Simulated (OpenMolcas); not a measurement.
**B98/def2-TZVP (Cholesky decomposition, core potential) run of MoO3 (molybdenum trioxide)**

What is the vertical ionisation energy of MoO3 (molybdenum trioxide) at B98/def2-TZVP (Cholesky decomposition, core potential)? 

The results are computed with OpenMolcas 26.06.

## (1) The system as given

MoO3: 4 atoms, total charge 0, spin state singlet. SMILES: `[O]=[Mo](=[O])=[O]`. The shape is that of a PBE0-D4/def2-TZVP optimisation.

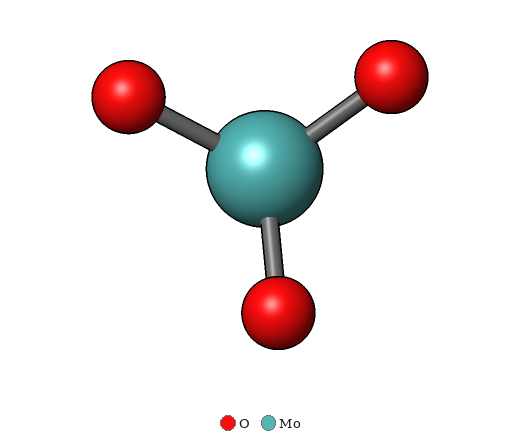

The structure, seen from a chosen angle (oxygen red, molybdenum teal).

## (2) The energy at B98/def2-TZVP (Cholesky decomposition, core potential)

geom.xyz

```xyz
4

O     -0.968000    -0.149800     1.262500
Mo    -0.138100    -0.336500    -0.200300
O      1.507000    -0.607600     0.088800
O     -0.345200     1.033600    -1.171400
```

job.inp

```
&GATEWAY
  BasLib=$CurrDir
  Coord=geom.xyz
  Basis=def2-TZVP
  Group=NoSym

&SEWARD
  High

&SCF
  KSDFT=HYB_GGA_XC_SB98_2C
  PrOrbitals=1 1
```

The basis set def2-TZVP is read from a file made from the Basis Set Exchange's data (not shown).

Launch:

```bash
export MOLCAS_MEM=1860
pymolcas job.inp > job.log
```

Log:

```text
--- Start Module: gateway ---
[...]
--- Stop Module: gateway /rc=_RC_ALL_IS_WELL_ ---
--- Start Module: seward ---
[...]
      Basis functions          133
--- Stop Module: seward /rc=_RC_ALL_IS_WELL_ ---
[...]
--- Start Module: scf ---
[...]
       Convergence after  16 Iterations
[...]
::    Total KS-DFT energy                            -293.9586470230
[...]
      Total spin, S                                     0.0000000000
[...]
      Total electronic charge=   38.000000
      Total            charge=   -0.000000
[...]
      Dipole Moment (debye):
      Origin of the operator (angstrom)=   -0.0714   -0.1955   -0.1147
                   X= -1.8787E+00               Y= -3.9718E+00               Z= -2.4124E+00           Total=  5.0124E+00
      Quadrupole Moment (debye*angstrom):
[...]
--- Stop Module: scf /rc=_RC_ALL_IS_WELL_ ---
[...]
```

Wall time 41 s (1 thread of Arm Neoverse N1, shared host); peak memory 0.11 GiB.

## (3) The doublet cation, same level

geom.xyz is that of step 2.

job.inp

```
>>> EXPORT MOLCAS_PRINT=2

&GATEWAY
 BasLib=$CurrDir
 Coord=geom.xyz
 Basis=def2-TZVP
 Group=NoSym

&SEWARD
 High

&SCF
 UHF
 Charge=1
 Spin=2
 KSDFT=HYB_GGA_XC_SB98_2C
 PrOrbitals=1 1
```

The basis set def2-TZVP is read from a file made from the Basis Set Exchange's data (not shown).

Launch:

```bash
export MOLCAS_MEM=1860
pymolcas job.inp > job.log
```

Log:

```text
--- Start Module: gateway ---
[...]
--- Stop Module: gateway /rc=_RC_ALL_IS_WELL_ ---
--- Start Module: seward ---
[...]
      Basis functions          133
--- Stop Module: seward /rc=_RC_ALL_IS_WELL_ ---
[...]
--- Start Module: scf ---
[...]
       Convergence after  36 Iterations
[...]
::    Total KS-DFT energy                            -293.5405302084
[...]
      Total spin, S                                     0.5254768777
[...]
      Total electronic charge=   37.000000
      Total            charge=    1.000000
[...]
      Dipole Moment (debye):
      Origin of the operator (angstrom)=   -0.0714   -0.1955   -0.1147
                   X= -1.4572E+00               Y= -3.0798E+00               Z= -1.8740E+00           Total=  3.8885E+00
      Center of Charge (angstrom)
[...]
--- Stop Module: scf /rc=_RC_ALL_IS_WELL_ ---
[...]
```

Wall time 1.9 min (1 thread of Arm Neoverse N1, shared host); peak memory 0.12 GiB.

## (4) Results

Level: B98/def2-TZVP (Cholesky decomposition, core potential).

| quantity | value |
| --- | --- |
| singlet MoO3: total energy | -293.95865 Eh |
| singlet MoO3: dipole moment | 5.01 D |
| singlet MoO3: HOMO energy | -8.87 eV |
| singlet MoO3: LUMO energy | -4.83 eV |
| singlet MoO3: HOMO–LUMO gap | 4.05 eV |
| doublet cation: total energy | -293.54053 Eh |
| doublet cation: HOMO energy (highest over α and β) | -15.95 eV |
| doublet cation: LUMO energy (lowest over α and β) | -13.89 eV |
| doublet cation: ⟨S²⟩ | 0.802 |
| vertical ionisation energy (to the doublet cation) | 11.378 eV |

In words: Removing an electron at fixed nuclei costs 11.38 eV (262 kcal/mol). The negative HOMO energy of the first species, 8.87 eV, lies 2.50 eV below that difference.
